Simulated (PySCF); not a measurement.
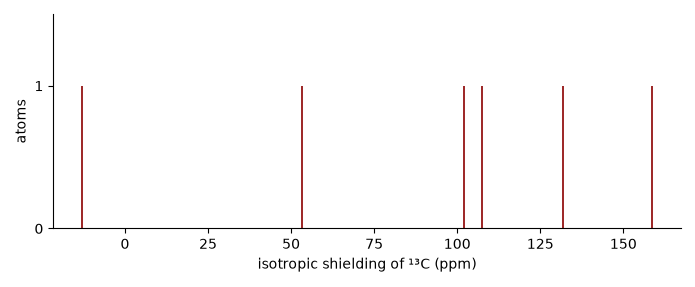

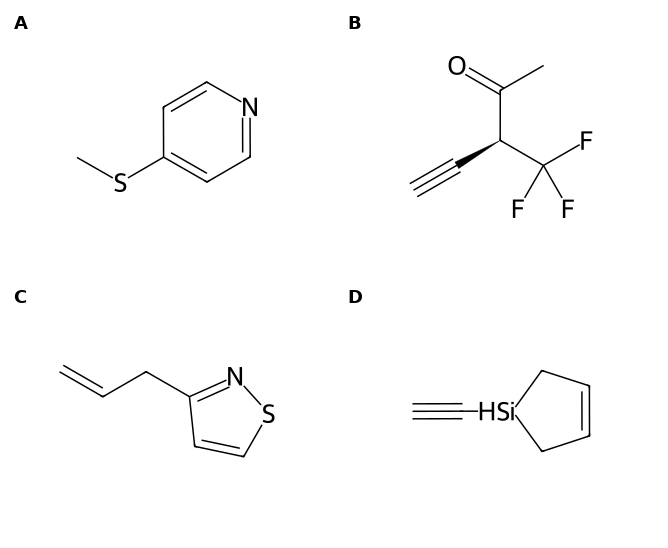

The sticks are computed shieldings of one of the molecules, for one fixed geometry (GFN2-xTB) with near-equal lines merged to their mean. Low shielding means a high chemical shift. Method: GIAO PBE0/pcSseg-1 NMR shielding, non-relativistic, gas phase (PySCF 2.14.0).

Which molecule gives this pattern?

B, `C#C[C@@H](C(C)=O)C(F)(F)F`. Its 6 C atoms give lines at −13.0, 53.2, 102.2, 107.5, 131.8, 158.7 ppm.

The geometry is semi-empirical. Around Si such bond lengths and angles can be off by a tenth of an ångström or more and by several degrees, and values that hang on the shape move with them.

Cost: 4 timed runs behind this (PBE0/pcSseg-1 NMR shielding; inputs of 15 atoms) took 34 to 52 s of wall time each, on one thread of Arm Neoverse N1. The hosts were shared with other jobs, which can slow a run.
